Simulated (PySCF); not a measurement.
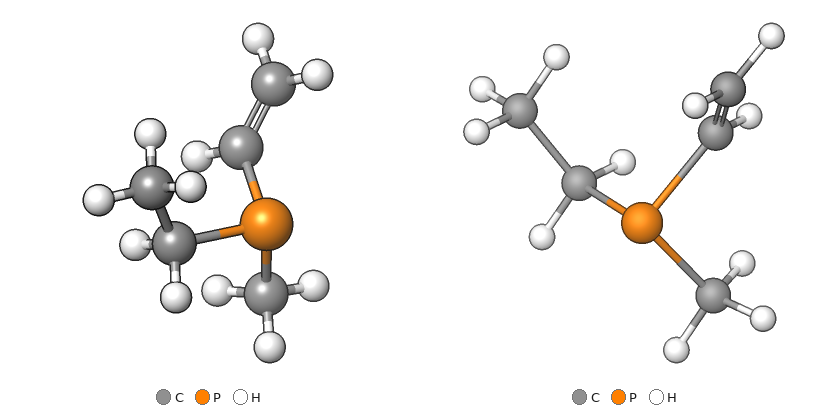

Two views of one molecule.

The computed structure is the end point of a GFN2-xTB optimisation. No frequency run is at hand to confirm it as a minimum.

Description:

The molecule is C5H11P. SMILES: `C=CP(C)CC`. It has no ring. Among its groups: alkene. The point group is C1. Coordination: 2 C trigonal planar; 1 P trigonal pyramidal; 3 C tetrahedral.

The B3LYP/pcJ-1 indirect spin-spin coupling run behind this (17 atoms in its input) needed 1.8 min of wall time on one thread of Arm Neoverse V1, with a peak memory of 1.1 GiB. The host was shared with other jobs.
